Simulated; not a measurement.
## Mending a geometry relaxation on SnH$_{2}$BrCl$_{3}$O

System: SnH$_{2}$BrCl$_{3}$O.
Method of the first run: RKS BHLYP-D4/def2-SVP.

The run did not end well. The input holds or restrains some coordinates. Text and figures count atoms from 1; the logs count them from 0 in places.

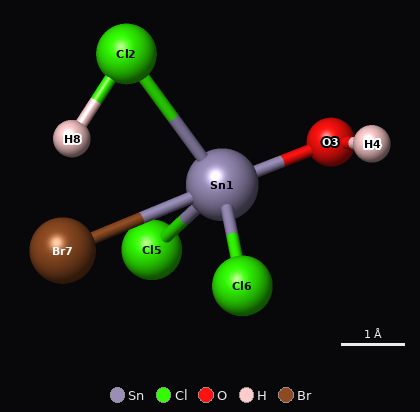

The input geometry (ball-and-stick view, seen at a tilt; atoms are numbered from 1 in the order of the input). Sticks mark near contacts. Bond lengths as drawn: Br–Sn 2.89 Å, Cl–H 1.62 Å, Cl–Sn 2.41 to 2.76 Å, H–O 1.01 Å and O–Sn 1.96 Å.

## Input, the first run
```yaml
crystal:
  periodic: [false, false, false]
  atoms:
    - { symbol: Sn, position_ang: [0.0, 0.0, 0.0] }
    - { symbol: Cl, position_ang: [0.0, 0.0, 2.76] }
    - { symbol: O, position_ang: [1.8483, 0.0, -0.6527] }
    - { symbol: H, position_ang: [2.1646, -0.9521, -0.7693] }
    - { symbol: Cl, position_ang: [-1.1351, 1.9666, -0.8025] }
    - { symbol: Cl, position_ang: [-1.1351, -1.9666, -0.8025] }
    - { symbol: Br, position_ang: [-2.7426, 0.0, 0.9113] }
    - { symbol: H, position_ang: [-1.5398, 0.0, 2.2648] }
basis:
  gaussian: { orbitals: def2-SVP }
hamiltonian:
  xc: { name: BHLYP }
  dispersion: d4
relax:
  f_tol: 0.15
  max_steps: 25
  restrain:
    - { distance: [0, 6], at: 2.59, k: 30.0 }
    - { distance: [7, 1], at: 1.37, k: 30.0 }
    - { distance: [0, 1], at: 3.61, k: 30.0 }
    - { distance: [7, 6], at: 2.75, k: 30.0 }
```

Command:
```bash
dft run input.yaml --threads 4 --pin off --max-ram 5120MiB --backend cpu --events-out ev --progress --plain --runs-dir out
```

Hardware: 4 threads of Arm Neoverse V1, 24 GiB of memory available, shared host.

## Output, shortened to warnings, some set-up lines, iterations and results (the first run)
```
Error: geometry relaxation did not converge after 25 steps: max|allowed force component| = 1.13e0 eV/Å without the restraints, 9.65e-1 eV/Å with the forces of `relax.restrain` added, the figure compared with `relax.f_tol` (threshold 1.5e-1). Raise `relax.max_steps` over both its present limit and 25, loosen `relax.f_tol`, or start from a geometry closer to equilibrium; or lower a very stiff …
[...]
mean field evaluation 1: about -115496.3561 eV, gradient 4.8e1 eV
mean field evaluation 2: about -115489.5722 eV, gradient 7.6e1 eV
mean field evaluation 4: about -115501.4649 eV, gradient 3.4e0 eV
mean field evaluation 8: about -115501.6011 eV, gradient 1.6e-1 eV
mean field evaluation 16: about -115501.6011 eV, gradient 3.6e-4 eV
[... 22 lines ...]
relax step  21: F+E_penalty+E_count = -115504.60130323 eV  Δ(F+E_penalty+E_count) = -2.844e-2 eV  max|allowed force component| = 1.173e0 eV/Å  E_restraint = 0.04112416 eV  …
relax step  22: F+E_penalty+E_count = -115504.65758992 eV  Δ(F+E_penalty+E_count) = -5.629e-2 eV  max|allowed force component| = 1.157e0 eV/Å  E_restraint = 0.04009613 eV  …
relax step  23: F+E_penalty+E_count = -115504.66080799 eV  Δ(F+E_penalty+E_count) = -3.218e-3 eV  max|allowed force component| = 1.149e0 eV/Å  E_restraint = 0.04006625 eV  …
relax step  24: F+E_penalty+E_count = -115504.62476799 eV  Δ(F+E_penalty+E_count) = +3.604e-2 eV  max|allowed force component| = 2.541e0 eV/Å  E_restraint = 0.03836504 eV  …
relax step  25: F+E_penalty+E_count = -115504.68495812 eV  Δ(F+E_penalty+E_count) = -2.415e-2 eV  max|allowed force component| = 1.134e0 eV/Å  E_restraint = 0.03940502 eV  …
  distance Sn 0 - Br 6 = 2.5610 Å
  distance H 7 - Cl 1 = 1.3282 Å
  distance Sn 0 - Cl 1 = 3.6150 Å
  distance H 7 - Br 6 = 2.7467 Å
[...]
```

What went wrong, and how is the input to be mended?

Answer. The run did not converge: “geometry relaxation did not converge after 25 steps: max|allowed force component| = 1.13e0 eV/Å without the restraints, 9.65e-1 eV/Å with the forces of `relax.restrain` added, the figure compared with `relax.f_tol` (threshold 1.5e-1). Raise `relax.max_steps` over both its present limit and 25, loosen `relax.f_tol`, or start from a geometry closer to equilibrium …” Its last values aren't those of a finished run.

A run of the same system that converges differs from this input as follows (lines with − go, lines with + come):
```diff
-    - { distance: [0, 6], at: 2.59, k: 30.0 }
-    - { distance: [7, 1], at: 1.37, k: 30.0 }
-    - { distance: [0, 1], at: 3.61, k: 30.0 }
-    - { distance: [7, 6], at: 2.75, k: 30.0 }
+    - { distance: [0, 6], at: 3.79, k: 30.0 }
+    - { distance: [7, 1], at: 2.57, k: 30.0 }
+    - { distance: [0, 1], at: 2.41, k: 30.0 }
+    - { distance: [7, 6], at: 1.55, k: 30.0 }
+output:
+  orbitals: {}
```

## Output, shortened to warnings, some set-up lines, iterations and results (the second run)
```
[...]
mean field evaluation 1: about -115496.3561 eV, gradient 4.8e1 eV
mean field evaluation 2: about -115489.5722 eV, gradient 7.6e1 eV
mean field evaluation 4: about -115501.4649 eV, gradient 3.4e0 eV
mean field evaluation 8: about -115501.6011 eV, gradient 1.6e-1 eV
mean field evaluation 16: about -115501.6011 eV, gradient 3.6e-4 eV
relax step   1: F+E_penalty+E_count = -115502.15352795 eV  Δ(F+E_penalty+E_count) = +0.000e0 eV  max|allowed force component| = 2.438e0 eV/Å  E_restraint = 28.61576808 eV  …
relax step   2: F+E_penalty+E_count = -115502.51221794 eV  Δ(F+E_penalty+E_count) = -3.587e-1 eV  max|allowed force component| = 4.639e0 eV/Å  E_restraint = 12.85549505 eV  …
mean field evaluation 32: about -115502.5480 eV, gradient 4.6e-3 eV
relax step   3: F+E_penalty+E_count = -115503.07983428 eV  Δ(F+E_penalty+E_count) = -5.676e-1 eV  max|allowed force component| = 5.544e0 eV/Å  E_restraint = 4.08279563 eV  …
relax step   4: F+E_penalty+E_count = -115503.79203224 eV  Δ(F+E_penalty+E_count) = -7.122e-1 eV  max|allowed force component| = 4.007e0 eV/Å  E_restraint = 0.53718730 eV  …
relax step   5: F+E_penalty+E_count = -115504.38191705 eV  Δ(F+E_penalty+E_count) = -5.899e-1 eV  max|allowed force component| = 1.351e0 eV/Å  E_restraint = 0.06006507 eV  …
relax step   6: F+E_penalty+E_count = -115504.44747011 eV  Δ(F+E_penalty+E_count) = -6.555e-2 eV  max|allowed force component| = 1.255e0 eV/Å  E_restraint = 0.05804645 eV  …
relax step   7: F+E_penalty+E_count = -115504.44969782 eV  Δ(F+E_penalty+E_count) = -2.228e-3 eV  max|allowed force component| = 1.230e0 eV/Å  E_restraint = 0.05558766 eV  …
mean field evaluation 64: about -115503.8328 eV, gradient 4.0e-1 eV
mean field -115503.93004257 eV, -4244.6911376886 hartree, gradient 1.1e-5 eV, S^2 0.000000; 1 other end points of the search recorded, 0 dependent functions left out
the calculation of the forces begins
reference -115503.93023949 eV, -4244.6911449255 hartree; 59, 59 occupied and 77, 77 virtual orbitals, 1460 factors
Total energy: -115504.44989475 eV, -4244.7102419039 hartree
Atom 0 at     0.150465    -0.025743    -0.098053 Å, force     0.154076    -0.044026     0.710085 eV/Å
Atom 1 at     0.287361    -0.060318     2.284739 Å, force    -0.021268     0.016503    -0.698311 eV/Å
Atom 2 at     1.967962    -0.039349    -0.792359 Å, force    -0.080757     0.069989     0.001245 eV/Å
Atom 3 at     2.431484    -0.872657    -0.705740 Å, force    -0.031552    -0.002112     0.008718 eV/Å
Atom 4 at    -0.836724     1.937158    -0.784747 Å, force     0.072057    -0.071756    -0.035467 eV/Å
Atom 5 at    -0.915664    -1.960506    -0.781275 Å, force     0.001525     0.031674    -0.034655 eV/Å
Atom 6 at    -3.346438     0.041529     1.371275 Å, force     1.121192    -0.014081     1.229930 eV/Å
Atom 7 at    -2.278146     0.027787     2.415260 Å, force    -1.215273     0.013809    -1.181546 eV/Å
Dipole moment:     0.255652    -0.242432     0.033283 e Å
```

## The two runs side by side

```csv
quantity,the first run,the second run
outcome,not converged,converged
total energy (hartree),–,−4244.710242
largest force (eV/Å),–,1.695
basis functions,–,136
wall time (shared host),96 s,31 s
```
